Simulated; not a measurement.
## CH4AlCl: molecular dynamics

CH4AlCl, computed with RHF/def2-SVP.

One setting was made poor on purpose. It belongs to a series of runs on one base structure; here: dynamics from the last frame of an earlier run.

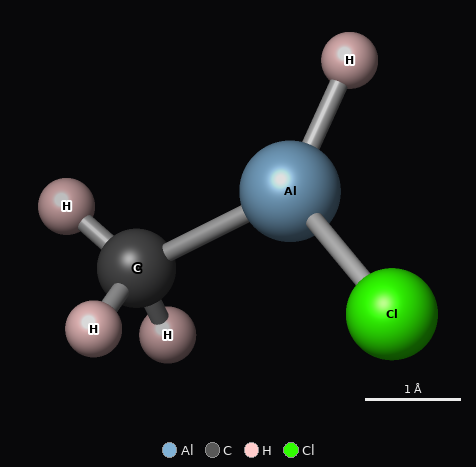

*The structure as given in the input (ball-and-stick view, seen at a tilt). Sticks mark near contacts.*

Bond lengths as drawn: Al–C 1.98 Å, Al–Cl 2.20 Å, Al–H 1.57 Å and C–H 1.08 to 1.09 Å.

**Key numbers**

```csv
quantity,value
outcome,finished
mean temperature over the second half,6 K
trajectory,"40 steps, 160 fs"
ensemble,nvt_nose_hoover
temperature in the input,400.0 K
time step,4.0 fs
potential energy (last step),−20146.8735 eV
mean-field energy (last step),−20146.8735 eV
largest force (length of the vector) (last step),0.075 eV/Å
hardware,"1 thread of Arm Neoverse V1, 24 GiB of memory available, shared host"
wall time,41 s
peak memory,0.13 GiB
```

**Notes**

A deliberately poor setting: time step. So short a trajectory is not equilibrated. The mean temperature stays far from the 400 K of the thermostat over the second half: the run isn't equilibrated. The integration failed: the conserved energy drifts or the temperature runs away, so the later frames and the averages aren't results; the time step is too long for this system.

**Input**
```yaml
crystal:
  periodic: [false, false, false]
  atoms:
    - { symbol: Al, position_ang: [-0.077048, -0.036166, -0.00957] }
    - { symbol: C, position_ang: [0.03153, 0.018129, 1.962757] }
    - { symbol: H, position_ang: [-0.850296, 0.299292, 2.522735] }
    - { symbol: H, position_ang: [0.336379, -0.965188, 2.297666] }
    - { symbol: H, position_ang: [0.881658, 0.647736, 2.223787] }
    - { symbol: Cl, position_ang: [1.865886, 0.022547, -1.038825] }
    - { symbol: H, position_ang: [-1.378894, -0.256629, -0.851013] }
basis:
  gaussian: { orbitals: def2-SVP }
hamiltonian:
  xc: hf
md:
  timestep: 4.0
  n_steps: 40
  ensemble: nvt_nose_hoover
  temperature: 400.0
  initial_velocities: maxwell_boltzmann
  seed: 833158
```

Command:
```bash
dft run input.yaml --threads 1 --pin off --max-ram 2048MiB --backend cpu --events-out ev --progress --plain --runs-dir out
```

**The program's output**
```
Engine: dft, aarch64-unknown-linux-gnu
Functional definition: HF
  exchange = exact_x
  correlation = 0
724 factors; integrals over basis functions are off by at most 4.6e-4 eV
mean field evaluation 1: about -20173.6969 eV, gradient 2.5e1 eV
mean field evaluation 2: about -20173.7251 eV, gradient 2.5e1 eV
mean field evaluation 4: about -20175.5149 eV, gradient 1.9e0 eV
mean field evaluation 8: about -20175.5330 eV, gradient 9.2e-2 eV
mean field -20175.53306869 eV, -741.4371648069 hartree, gradient 4.4e-5 eV, S^2 0.000000; 0 other end points of the search recorded, 0 dependent functions left out
the calculation of the forces begins
reference -20175.53306869 eV, -741.4371648069 hartree; 20, 20 occupied and 50, 50 virtual orbitals, 724 factors
md step     0: t =     0.00 fs  T =   400.0 K  F+E_penalty+E_count = -20175.53306869 eV  E_kin = 0.258520 eV  conserved = -20175.27454869 eV  (33 SCF iters)
these checks for a lower state are left out or cut short: starts, cluster_reference, orbital_swaps, neighbouring_geometries, increment
724 factors; integrals over basis functions are off by at most 4.4e-4 eV
mean field evaluation 16: about -20175.2293 eV, gradient 2.2e-4 eV
mean field -20175.22930547 eV, -741.4260017143 hartree, gradient 3.6e-5 eV, S^2 0.000000; 0 other end points of the search recorded, 0 dependent functions left out
[... from here on the field's lines of each further geometry are left out, up to the last ...]
md step     1: t =     4.00 fs  T =   311.3 K  F+E_penalty+E_count = -20175.22930547 eV  E_kin = 0.201165 eV  conserved = -20175.02815799 eV  (31 SCF iters)
md step     2: t =     8.00 fs  T =  7023.6 K  F+E_penalty+E_count = -20173.39292566 eV  E_kin = 4.539348 eV  conserved = -20168.82492223 eV  (29 SCF iters)
md step     3: t =    12.00 fs  T = 31138.1 K  F+E_penalty+E_count = -20165.95814139 eV  E_kin = 20.124562 eV  conserved = -20144.51134541 eV  (45 SCF iters)
md step     4: t =    16.00 fs  T = 33336.7 K  F+E_penalty+E_count = -20162.32093700 eV  E_kin = 21.545485 eV  conserved = -20133.16804627 eV  (43 SCF iters)
md step     5: t =    20.00 fs  T = 63790.4 K  F+E_penalty+E_count = -20153.33311710 eV  E_kin = 41.227732 eV  conserved = -20089.55778187 eV  (77 SCF iters)
md step     6: t =    24.00 fs  T = 37943.0 K  F+E_penalty+E_count = -20152.25524145 eV  E_kin = 24.522568 eV  conserved = -20089.89070316 eV  (73 SCF iters)
md step     7: t =    28.00 fs  T = 25761.9 K  F+E_penalty+E_count = -20152.97191096 eV  E_kin = 16.649938 eV  conserved = -20089.96956102 eV  (72 SCF iters)
md step     8: t =    32.00 fs  T = 18417.7 K  F+E_penalty+E_count = -20154.04394866 eV  E_kin = 11.903336 eV  conserved = -20089.83440540 eV  (62 SCF iters)
md step     9: t =    36.00 fs  T = 16182.5 K  F+E_penalty+E_count = -20157.27480412 eV  E_kin = 10.458718 eV  conserved = -20089.84117485 eV  (56 SCF iters)
md step    10: t =    40.00 fs  T = 985463.9 K  F+E_penalty+E_count = -20096.38039141 eV  E_kin = 636.905305 eV  conserved = -16920.45256181 eV  (70 SCF iters)
md step    11: t =    44.00 fs  T = 712005.0 K  F+E_penalty+E_count = -20146.86867008 eV  E_kin = 460.168817 eV  conserved = -12411.02279657 eV  (512 SCF iters)
md step    12: t =    48.00 fs  T = 46705.9 K  F+E_penalty+E_count = -20146.83335907 eV  E_kin = 30.186049 eV  conserved = -12411.02396090 eV  (126 SCF iters)
md step    13: t =    52.00 fs  T =  8427.6 K  F+E_penalty+E_count = -20146.82962139 eV  E_kin = 5.446784 eV  conserved = -12411.02427505 eV  (113 SCF iters)
md step    14: t =    56.00 fs  T =  2290.7 K  F+E_penalty+E_count = -20146.83264695 eV  E_kin = 1.480452 eV  conserved = -12411.02458734 eV  (125 SCF iters)
md step    15: t =    60.00 fs  T =   780.9 K  F+E_penalty+E_count = -20146.83703583 eV  E_kin = 0.504668 eV  conserved = -12411.02480265 eV  (117 SCF iters)
md step    16: t =    64.00 fs  T =   309.1 K  F+E_penalty+E_count = -20146.84107416 eV  E_kin = 0.199773 eV  conserved = -12411.02495777 eV  (114 SCF iters)
md step    17: t =    68.00 fs  T =   136.7 K  F+E_penalty+E_count = -20146.84425288 eV  E_kin = 0.088347 eV  conserved = -12411.02505363 eV  (111 SCF iters)
md step    18: t =    72.00 fs  T =    66.1 K  F+E_penalty+E_count = -20146.84657722 eV  E_kin = 0.042689 eV  conserved = -12411.02510576 eV  (114 SCF iters)
md step    19: t =    76.00 fs  T =    34.4 K  F+E_penalty+E_count = -20146.84824644 eV  E_kin = 0.022230 eV  conserved = -12411.02513699 eV  (106 SCF iters)
md step    20: t =    80.00 fs  T =    19.2 K  F+E_penalty+E_count = -20146.84948106 eV  E_kin = 0.012390 eV  conserved = -12411.02515191 eV  (109 SCF iters)
md step    21: t =    84.00 fs  T =    11.4 K  F+E_penalty+E_count = -20146.85046580 eV  E_kin = 0.007391 eV  conserved = -12411.02516359 eV  (111 SCF iters)
md step    22: t =    88.00 fs  T =     7.3 K  F+E_penalty+E_count = -20146.85129646 eV  E_kin = 0.004736 eV  conserved = -12411.02516907 eV  (108 SCF iters)
md step    23: t =    92.00 fs  T =     5.1 K  F+E_penalty+E_count = -20146.85205135 eV  E_kin = 0.003288 eV  conserved = -12411.02517211 eV  (102 SCF iters)
md step    24: t =    96.00 fs  T =     3.9 K  F+E_penalty+E_count = -20146.85279031 eV  E_kin = 0.002503 eV  conserved = -12411.02517243 eV  (100 SCF iters)
md step    25: t =   100.00 fs  T =     3.3 K  F+E_penalty+E_count = -20146.85356589 eV  E_kin = 0.002112 eV  conserved = -12411.02517049 eV  (101 SCF iters)
md step    26: t =   104.00 fs  T =     3.1 K  F+E_penalty+E_count = -20146.85442345 eV  E_kin = 0.001973 eV  conserved = -12411.02516883 eV  (100 SCF iters)
md step    27: t =   108.00 fs  T =     3.1 K  F+E_penalty+E_count = -20146.85538607 eV  E_kin = 0.001999 eV  conserved = -12411.02516748 eV  (64 SCF iters)
md step    28: t =   112.00 fs  T =     3.3 K  F+E_penalty+E_count = -20146.85645686 eV  E_kin = 0.002129 eV  conserved = -12411.02516783 eV  (99 SCF iters)
md step    29: t =   116.00 fs  T =     3.6 K  F+E_penalty+E_count = -20146.85761752 eV  E_kin = 0.002310 eV  conserved = -12411.02516891 eV  (98 SCF iters)
md step    30: t =   120.00 fs  T =     3.9 K  F+E_penalty+E_count = -20146.85884394 eV  E_kin = 0.002509 eV  conserved = -12411.02517038 eV  (99 SCF iters)
md step    31: t =   124.00 fs  T =     4.2 K  F+E_penalty+E_count = -20146.86011518 eV  E_kin = 0.002704 eV  conserved = -12411.02517159 eV  (101 SCF iters)
md step    32: t =   128.00 fs  T =     4.5 K  F+E_penalty+E_count = -20146.86141958 eV  E_kin = 0.002890 eV  conserved = -12411.02517212 eV  (106 SCF iters)
md step    33: t =   132.00 fs  T =     4.8 K  F+E_penalty+E_count = -20146.86275591 eV  E_kin = 0.003071 eV  conserved = -12411.02517218 eV  (99 SCF iters)
md step    34: t =   136.00 fs  T =     5.0 K  F+E_penalty+E_count = -20146.86412907 eV  E_kin = 0.003253 eV  conserved = -12411.02517187 eV  (99 SCF iters)
md step    35: t =   140.00 fs  T =     5.3 K  F+E_penalty+E_count = -20146.86554653 eV  E_kin = 0.003444 eV  conserved = -12411.02517153 eV  (98 SCF iters)
md step    36: t =   144.00 fs  T =     5.6 K  F+E_penalty+E_count = -20146.86701398 eV  E_kin = 0.003648 eV  conserved = -12411.02517113 eV  (98 SCF iters)
md step    37: t =   148.00 fs  T =     6.0 K  F+E_penalty+E_count = -20146.86853569 eV  E_kin = 0.003865 eV  conserved = -12411.02517074 eV  (98 SCF iters)
md step    38: t =   152.00 fs  T =     6.3 K  F+E_penalty+E_count = -20146.87011459 eV  E_kin = 0.004097 eV  conserved = -12411.02517034 eV  (99 SCF iters)
md step    39: t =   156.00 fs  T =     6.7 K  F+E_penalty+E_count = -20146.87175279 eV  E_kin = 0.004343 eV  conserved = -12411.02516987 eV  (99 SCF iters)
the calculation of the forces begins
reference -20146.87345225 eV, -740.3839433289 hartree; 20, 20 occupied and 50, 50 virtual orbitals, 710 factors
710 factors; integrals over basis functions are off by at most 3.4e-4 eV
mean field evaluation 864: about -20143.7929 eV, gradient 4.5e0 eV
mean field evaluation 896: about -20146.8340 eV, gradient 1.5e0 eV
mean field evaluation 928: about -20143.7578 eV, gradient 1.2e1 eV
mean field evaluation 960: about -20141.2240 eV, gradient 1.5e1 eV
mean field evaluation 992: about -20126.8233 eV, gradient 1.5e1 eV
mean field evaluation 1024: about -20127.9720 eV, gradient 4.0e0 eV
mean field -20146.87345225 eV, -740.3839433289 hartree, gradient 7.5e-8 eV, S^2 0.000000; 2 other end points of the search recorded, 0 dependent functions left out
the calculation of the forces begins
reference -20146.87345225 eV, -740.3839433289 hartree; 20, 20 occupied and 50, 50 virtual orbitals, 710 factors
md step    40: t =   160.00 fs  T =     7.1 K  F+E_penalty+E_count = -20146.87345225 eV  E_kin = 0.004603 eV  conserved = -12411.02516944 eV  (345 SCF iters)
```

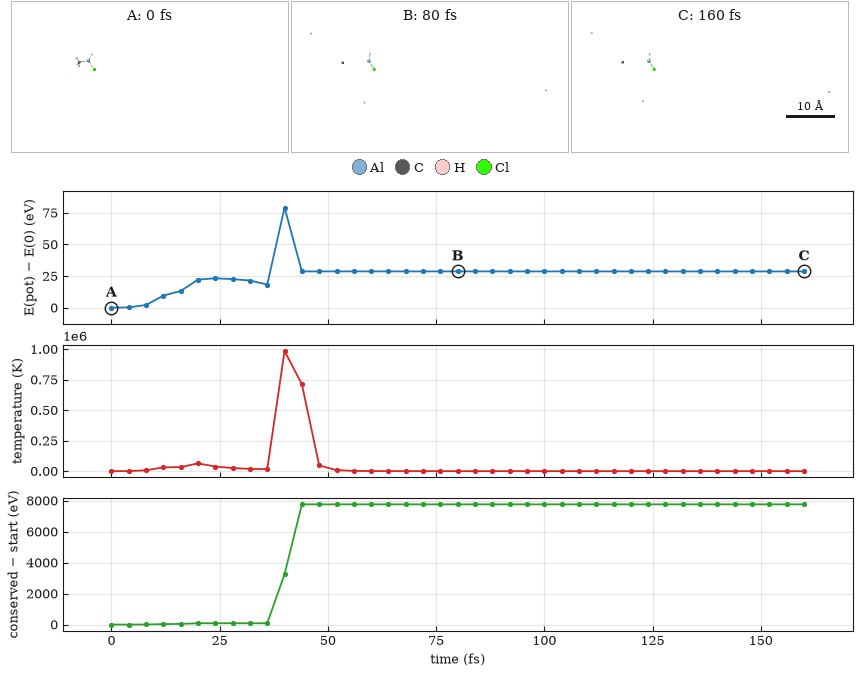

*Frames of the molecular dynamics (ball-and-stick, seen on its broad side) above the curves, on which the letters mark them.*

The trajectory kept here has 41 frames over 160 fs. The temperature starts at 400 K, ranges from 3 to 985464 K and averages 6 K over the second half. The potential energy ends 28.660 eV above its first value. The conserved quantity stays within 7800 eV. After an unweighted best fit of the last frame on the first, the root-mean-square displacement is 17.72 Å, and H4 has moved furthest (40.27 Å).

```
Total energy: -20146.87345225 eV, -740.3839433289 hartree
Atom 0 at    -0.075926     0.000369    -0.355836 Å, force     0.012871     0.049959     0.054096 eV/Å
Atom 1 at    -1.144075     0.224373     5.219211 Å, force     0.008076    -0.001368    -0.038553 eV/Å
Atom 2 at    -8.411916     4.421145    10.961088 Å, force     0.009409    -0.003985    -0.011682 eV/Å
Atom 3 at    14.281999   -16.072948   -39.527894 Å, force    -0.000788     0.000992     0.002267 eV/Å
Atom 4 at     8.356605     7.578502     4.692958 Å, force    -0.026011    -0.022339    -0.012541 eV/Å
Atom 5 at     1.873697     0.029168    -0.998430 Å, force    -0.001601    -0.010507    -0.000844 eV/Å
Atom 6 at    -1.534452     0.130182    -0.887830 Å, force    -0.001956    -0.012751     0.007258 eV/Å
Dipole moment:    -2.694070     0.199091     3.388194 e Å
```

**Trajectory as extended XYZ (Å, eV, eV/Å), 14 of the 41 frames kept, from step=0 to step=40**
```
7
Properties=species:S:1:pos:R:3:forces:R:3 step=0 time_fs=0.0 energy=-20175.53307 temperature=400.0
Al   -0.0770   -0.0362   -0.0096    0.8964  -0.1462   0.0699
C     0.0315    0.0181    1.9628    0.5001   0.0921  -0.7794
H    -0.8503    0.2993    2.5227   -0.2606   0.2111   0.0703
H     0.3364   -0.9652    2.2977   -0.0285  -0.5816   0.1298
H     0.8817    0.6477    2.2238   -0.0722   0.3369   0.1944
Cl    1.8659    0.0225   -1.0388   -1.0805   0.0087   0.4568
H    -1.3789   -0.2566   -0.8510    0.0453   0.0789  -0.1418
7
Properties=species:S:1:pos:R:3:forces:R:3 step=3 time_fs=12.0 energy=-20165.95814 temperature=31138.1
Al   -0.0789   -0.0439    0.0178    1.0074   0.9062  -4.8902
C    -0.0741   -0.0731    1.7964   -1.1405  -3.2107   7.9885
H    -1.0219    0.1946    2.6564    3.8044  -0.8160  -2.9802
H     0.5148   -1.2270    2.0982   -1.8276   4.2078  -0.4498
H     2.5275    2.2277    2.7422   -1.0312  -0.8797  -0.3995
Cl    1.8579    0.0207   -1.0172   -1.2816  -0.1807   0.5424
H    -1.4441   -0.1104   -0.8163    0.4692  -0.0270   0.1889
7
Properties=species:S:1:pos:R:3:forces:R:3 step=6 time_fs=24.0 energy=-20152.25524 temperature=37943.0
Al   -0.0438   -0.0226   -0.1211   -0.2327   0.5757  -6.8236
C    -0.1572   -0.4836    1.5459    0.7576  -2.7183   8.4346
H    -4.4439    2.1357    6.5135    0.0500   0.0163  -0.0116
H     1.4906   -2.2658    2.7193   -1.5701   1.4906  -1.3578
H     6.2948    5.6499    4.0130   -0.0499  -0.0163   0.0116
Cl    1.8205    0.0173   -0.9862    0.8291   0.4656  -0.4337
H    -1.3962    0.0046   -0.9486    0.2160   0.1864   0.1806
7
Properties=species:S:1:pos:R:3:forces:R:3 step=9 time_fs=36.0 energy=-20157.27480 temperature=16182.5
Al   -0.0382   -0.0133   -0.3577   -2.5890  -1.9350   3.5332
C    -0.0417   -0.8870    1.7849    2.7475  -2.0960  -0.8751
H    -7.6617    3.9675   10.1277    0.0228   0.0049  -0.0078
H     0.9404   -1.9113    2.0093   -3.2568   3.3626  -1.2291
H     8.1929    7.4009    4.6776   -0.0228  -0.0049   0.0078
Cl    1.8309    0.0277   -0.9852    2.7543   0.4961  -1.4059
H    -1.4172    0.2606   -1.0722    0.3439   0.1723  -0.0231
7
Properties=species:S:1:pos:R:3:forces:R:3 step=12 time_fs=48.0 energy=-20146.83336 temperature=46705.9
Al   -0.0745   -0.0301   -0.3771   -0.4221   0.1305  -0.0700
C    -1.0466    0.1135    4.9550    0.0093  -0.0003  -0.0477
H    -8.5307    4.4707   11.1120    0.0085  -0.0040  -0.0109
H    13.0095  -14.7304  -35.8351   -0.0009   0.0011   0.0026
H     8.6996    7.8758    4.8619   -0.0230  -0.0203  -0.0115
Cl    1.8648    0.0348   -0.9995    0.5608  -0.0484  -0.0252
H    -1.3733    0.3786   -1.1430   -0.1326  -0.0587   0.1627
7
Properties=species:S:1:pos:R:3:forces:R:3 step=15 time_fs=60.0 energy=-20146.83704 temperature=780.9
Al   -0.0826   -0.0278   -0.3781   -0.0907   0.1026  -0.0780
C    -1.1287    0.1999    5.1922    0.0076  -0.0009  -0.0369
H    -8.5399    4.4767   11.1220    0.0086  -0.0039  -0.0109
H    13.9970  -15.7742  -38.7010   -0.0008   0.0010   0.0023
H     8.6954    7.8727    4.8589   -0.0231  -0.0203  -0.0114
Cl    1.8728    0.0342   -1.0001    0.1801  -0.0380   0.0343
H    -1.4321    0.3497   -1.0652   -0.0816  -0.0405   0.1006
7
Properties=species:S:1:pos:R:3:forces:R:3 step=18 time_fs=72.0 energy=-20146.84658 temperature=66.1
Al   -0.0867   -0.0244   -0.3806    0.0942   0.0727  -0.0406
C    -1.1439    0.2163    5.2351    0.0075  -0.0010  -0.0363
H    -8.5352    4.4748   11.1156    0.0089  -0.0040  -0.0113
H    14.1853  -15.9730  -39.2473   -0.0008   0.0010   0.0023
H     8.6769    7.8565    4.8495   -0.0232  -0.0203  -0.0114
Cl    1.8777    0.0333   -0.9994   -0.0584  -0.0239   0.0526
H    -1.4898    0.3116   -0.9729   -0.0283  -0.0244   0.0447
7
Properties=species:S:1:pos:R:3:forces:R:3 step=22 time_fs=88.0 energy=-20146.85130 temperature=7.3
Al   -0.0844   -0.0199   -0.3829    0.0817   0.0454   0.0425
C    -1.1488    0.2224    5.2475    0.0077  -0.0011  -0.0369
H    -8.5221    4.4691   11.0990    0.0093  -0.0041  -0.0117
H    14.2550  -16.0465  -39.4497   -0.0008   0.0010   0.0023
H     8.6408    7.8249    4.8317   -0.0234  -0.0204  -0.0115
Cl    1.8774    0.0322   -0.9975   -0.0719  -0.0101   0.0164
H    -1.5300    0.2670   -0.8876   -0.0027  -0.0106  -0.0011
7
Properties=species:S:1:pos:R:3:forces:R:3 step=25 time_fs=100.0 energy=-20146.85357 temperature=3.3
Al   -0.0809   -0.0168   -0.3820    0.0036   0.0380   0.0875
C    -1.1494    0.2239    5.2474    0.0078  -0.0012  -0.0373
H    -8.5089    4.4632   11.0823    0.0095  -0.0042  -0.0119
H    14.2723  -16.0645  -39.4998   -0.0008   0.0010   0.0023
H     8.6068    7.7953    4.8150   -0.0237  -0.0206  -0.0116
Cl    1.8754    0.0316   -0.9965    0.0043  -0.0056  -0.0164
H    -1.5391    0.2424   -0.8623   -0.0008  -0.0075  -0.0125
7
Properties=species:S:1:pos:R:3:forces:R:3 step=28 time_fs=112.0 energy=-20146.85646 temperature=3.3
Al   -0.0793   -0.0139   -0.3784   -0.0236   0.0389   0.0954
C    -1.1490    0.2245    5.2443    0.0079  -0.0012  -0.0375
H    -8.4933    4.4564   11.0628    0.0095  -0.0041  -0.0119
H    14.2797  -16.0720  -39.5212   -0.0008   0.0010   0.0023
H     8.5673    7.7610    4.7956   -0.0240  -0.0209  -0.0117
Cl    1.8745    0.0312   -0.9965    0.0299  -0.0054  -0.0247
H    -1.5406    0.2225   -0.8609    0.0011  -0.0082  -0.0118
7
Properties=species:S:1:pos:R:3:forces:R:3 step=31 time_fs=124.0 energy=-20146.86011 temperature=4.2
Al   -0.0792   -0.0110   -0.3731    0.0026   0.0432   0.0776
C    -1.1482    0.2247    5.2395    0.0079  -0.0012  -0.0377
H    -8.4756    4.4487   11.0407    0.0095  -0.0041  -0.0118
H    14.2826  -16.0748  -39.5298   -0.0008   0.0010   0.0023
H     8.5226    7.7221    4.7737   -0.0245  -0.0212  -0.0119
Cl    1.8748    0.0308   -0.9971    0.0025  -0.0075  -0.0124
H    -1.5391    0.2036   -0.8714    0.0027  -0.0102  -0.0060
7
Properties=species:S:1:pos:R:3:forces:R:3 step=34 time_fs=136.0 energy=-20146.86413 temperature=5.0
Al   -0.0790   -0.0077   -0.3672    0.0281   0.0471   0.0584
C    -1.1470    0.2247    5.2335    0.0079  -0.0013  -0.0378
H    -8.4561    4.4402   11.0162    0.0094  -0.0041  -0.0117
H    14.2835  -16.0753  -39.5321   -0.0008   0.0010   0.0023
H     8.4727    7.6788    4.7494   -0.0249  -0.0215  -0.0121
Cl    1.8750    0.0303   -0.9978   -0.0218  -0.0094   0.0003
H    -1.5365    0.1828   -0.8833    0.0021  -0.0118   0.0007
7
Properties=species:S:1:pos:R:3:forces:R:3 step=37 time_fs=148.0 energy=-20146.86854 temperature=6.0
Al   -0.0777   -0.0039   -0.3614    0.0262   0.0493   0.0514
C    -1.1456    0.2246    5.2268    0.0080  -0.0013  -0.0381
H    -8.4349    4.4310   10.9897    0.0094  -0.0040  -0.0117
H    14.2831  -16.0745  -39.5310   -0.0008   0.0010   0.0023
H     8.4174    7.6310    4.7225   -0.0254  -0.0219  -0.0123
Cl    1.8745    0.0298   -0.9983   -0.0171  -0.0104   0.0028
H    -1.5344    0.1584   -0.8897   -0.0002  -0.0127   0.0057
7
Properties=species:S:1:pos:R:3:forces:R:3 step=40 time_fs=160.0 energy=-20146.87345 temperature=7.1
Al   -0.0759    0.0004   -0.3558    0.0129   0.0500   0.0541
C    -1.1441    0.2244    5.2192    0.0081  -0.0014  -0.0386
H    -8.4119    4.4211   10.9611    0.0094  -0.0040  -0.0117
H    14.2820  -16.0729  -39.5279   -0.0008   0.0010   0.0023
H     8.3566    7.5785    4.6930   -0.0260  -0.0223  -0.0125
Cl    1.8737    0.0292   -0.9984   -0.0016  -0.0105  -0.0008
H    -1.5345    0.1302   -0.8878   -0.0020  -0.0128   0.0073
```
